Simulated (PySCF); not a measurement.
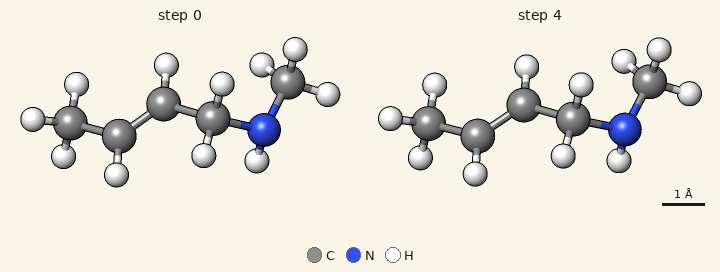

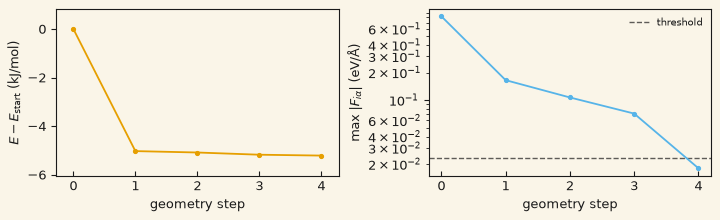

First and last geometry of a relaxation of C₅H₁₁N, with the history of the run. Style: ball-and-stick. Shown from a free direction.

The start comes from GFN2-xTB.

These are results of PBE0-D3(BJ)/def2-SVP geometry optimisation, gas phase (PySCF), not measurements. 

Question: Read the history and describe the run.

Answer: It converged. An H atom moves most after the best rigid fit: 0.11 Å. By element the largest moves are H 0.11 Å, C 0.05 Å, N 0.02 Å. Among the contacts that change: C–H 1.083 → 1.098 Å, C–C 1.323 → 1.337 Å, C–H 1.099 → 1.111 Å, C–N 1.449 → 1.442 Å. The energy falls by 5.21 kJ/mol in 4 geometry steps. Largest force component: 0.82 eV/Å at the start, 0.018 eV/Å at the end.

```json
{"step": "0", "E − E(0), kJ/mol": "0.00", "largest force component, eV/Å": "0.8227"}
{"step": "1", "E − E(0), kJ/mol": "-5.03", "largest force component, eV/Å": "0.1652"}
{"step": "2", "E − E(0), kJ/mol": "-5.08", "largest force component, eV/Å": "0.1069"}
{"step": "3", "E − E(0), kJ/mol": "-5.17", "largest force component, eV/Å": "0.0712"}
{"step": "4", "E − E(0), kJ/mol": "-5.21", "largest force component, eV/Å": "0.0180"}
```

Time and hardware: the PBE0-D3(BJ)/def2-SVP geometry optimisation behind this (17 atoms in its input) took 52 s on one thread (processor not recorded).
